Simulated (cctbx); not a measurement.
# Structure factors of TiC: free atoms against the crystal

TiC, cubic, space group Fm3̄m (No. 225), with a = 4.336 Å. Static structure factors of the conventional cell, from a PBE density from GPAW (a 550 eV cutoff and 9 × 9 × 9 k-points), are set against those of free spherical atoms at the same places. The cell and the atoms were relaxed with PBE first.

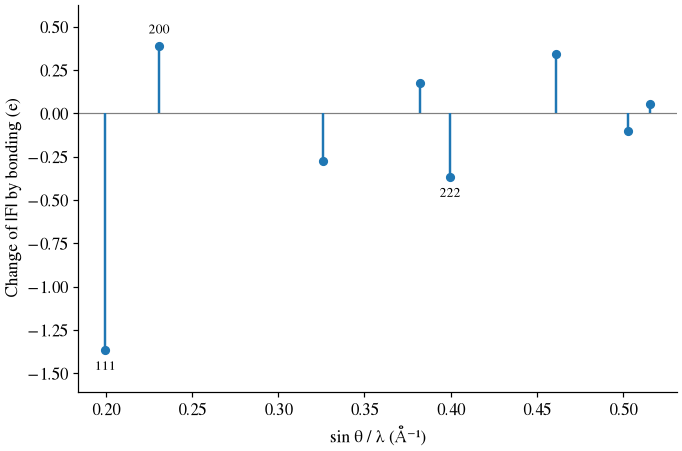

Among the reflections shown the largest change is on 111: |F| goes from 49.74 to 48.37 e, a change of −2.8 %. Past 0.33 Å⁻¹ no reflection shown changes by more than 0.37 e. The outer electrons, which bonding moves, are spread out in space, so they scatter to low angles; the compact cores rule the rest.

Values given without a source come from calculations.

Wall times in the study that this comes from, which may hold more runs than are used here (TiC), on shared hosts:

| program | run | level | atoms | k-mesh | cutoff | hardware | wall time |
| --- | --- | --- | --- | --- | --- | --- | --- |
| GPAW | SCF and density | PBE | 2 | 9×9×9 | 550 eV | 4 MPI ranks of Arm Neoverse V2 | 6.2 s |
| cctbx | structure factors | – | – | – | – | 1 thread of Arm Neoverse V2 | 0.29 s |

Each time is that of one step. Some steps read the files of earlier runs, which need not all be listed here.
